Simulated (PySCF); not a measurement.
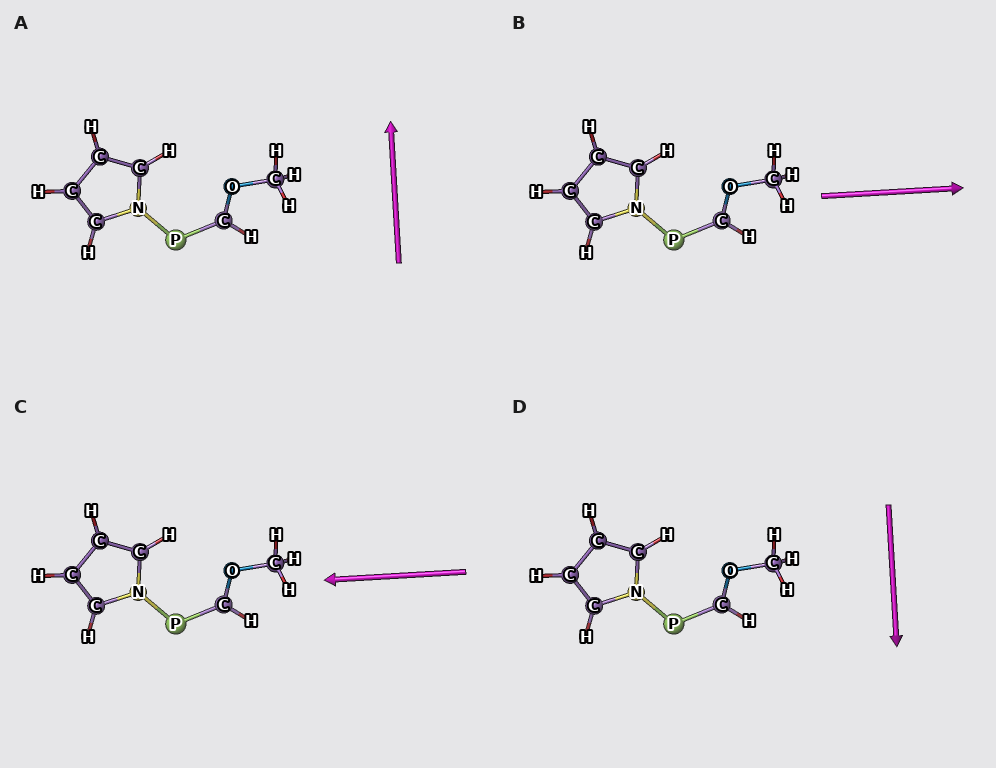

The same molecule four times, each with an arrow. Computed geometry: GFN2-xTB optimisation. No frequency run is at hand to confirm it as a minimum. Level of theory: PBE0/pcSseg-1, gas phase (PySCF 2.14.0).

> Which arrow points along the dipole moment, from the negative to the positive end?

B. The dipole moment is 3.58 D.

The geometry is semi-empirical. Around P such bond lengths and angles can be off by a tenth of an ångström or more and by several degrees, and values that hang on the shape move with them.

Run time: the PBE0/pcSseg-1 NMR shielding run behind this (17 atoms in its input) took 55 s of wall time on one thread of Intel Xeon at 2.7 GHz, with a peak memory of 0.9 GiB. The host was shared with other jobs, which can slow a run.
